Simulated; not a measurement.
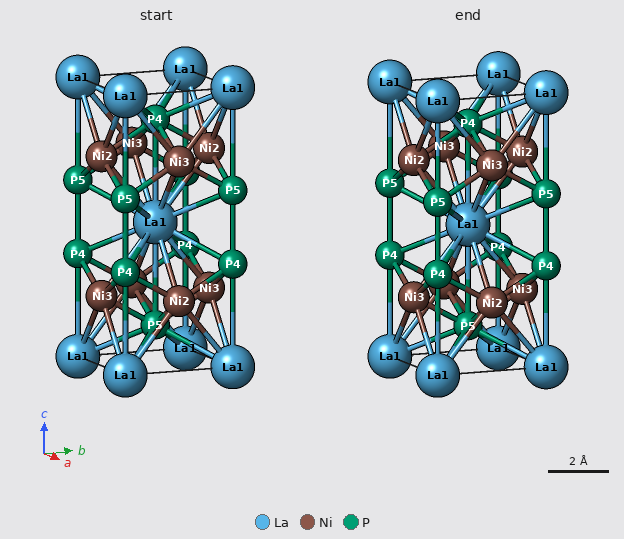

The structure of crystalline LaNi₂P₂ (built on the ThCr2Si2 type) before (left) and after (right) a relaxation, at one scale.

Style: ball-and-stick. Shown: the conventional cell (2 times the calculation's cell), slightly off an axis. Lengths and directions refer to the drawn axes.

Case: volume 15.198 Å^3/atom.

These are results of DFT HSE06, scalar-relativistic, plane waves, PAW, not measurements. (plane-wave cutoff 420 eV; k-point mesh 8 × 8 × 8; occupations gaussian; smearing width 0.05 eV; collinear spin; cell relaxed at fixed volume; force threshold 0.01 eV/Å; at most 40 steps)

Question: What changed between the two?

Answer: The run was cut off at its time limit before the relaxation converged, so the last structure is only a point on the way. The energy falls by 3.3 meV per atom in 2 geometry steps. Largest force component: 0.098 eV/Å at the start, 0.1 eV/Å at the end. The pressure goes from −0.23 to −0.60 GPa. The largest moves relative to the cell, 0.006 Å, are those of P4 and P5. P4 goes along +c. La and Ni stay in place. The drawn cell changes at constant volume: a = b 3.977 → 4.013 Å (+0.9 %), c 9.607 → 9.438 Å (−1.8 %). Among the contacts that change: P4–P5 2.535 → 2.479 Å, La1–P4 3.536 → 3.480 Å, La1–Ni2 3.118 → 3.097 Å, La1–P4 (another image) 3.085 → 3.096 Å. The space group stays I4/mmm (No. 139). The program noted that the starting moments weren't kept. Cost: 14 min on 4 threads of INTEL(R) XEON(R) PLATINUM 8581C CPU @ 2.30GHz (Emerald Rapids) (shared host), peak memory 6 GiB.
